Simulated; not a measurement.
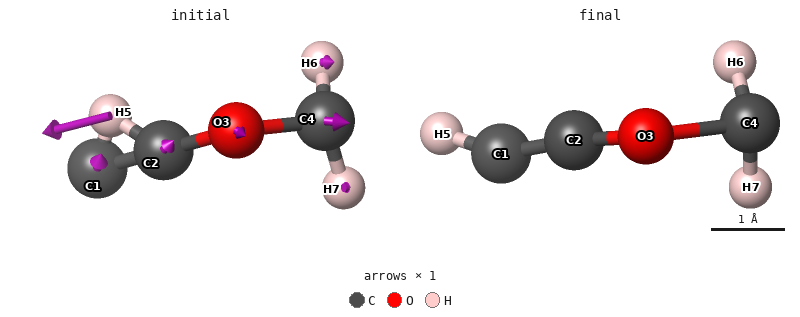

The structure of C₃H₃O (charge −1) before (left) and after (right) a relaxation, at one scale. The purple arrows give the displacements, at their true length.

Style: ball-and-stick. Shown at a tilt.



Method: RKS PBE-D4/def2-SVPD. Settings: force threshold 0.03 eV/Å; at most 250 steps.

Question: What changed between the two?

Answer: After 15 accepted moves (18 points after the start) the energy has fallen by 686.5 kJ/mol. Largest force component: 25 eV/Å at the start, 0.014 eV/Å at the end. The line search rejected the trial steps at points 10, 14, 15 of the run, counted from 0. The largest move after the best rigid fit is that of H5, 1.15 Å. By element the largest moves are H 1.15 Å, C 0.36 Å, O 0.18 Å. Some distances before and after: C2–H5 1.060 → 2.277 Å, C1–H5 0.780 → 1.079 Å, O3–C4 1.404 → 1.601 Å, C2–O3 1.345 → 1.269 Å. Bonds break, among them: C2–H5 (1.06 → 2.28 Å). Among the angles between lasting bonds that change: C2–C1–H5 58.1° → 156.4°, O3–C4–H6 110.8° → 100.2°, C1–C2–O3 179.3° → 173.1°. Cost: 26 s on 2 threads of Arm Neoverse V1, on a shared host.
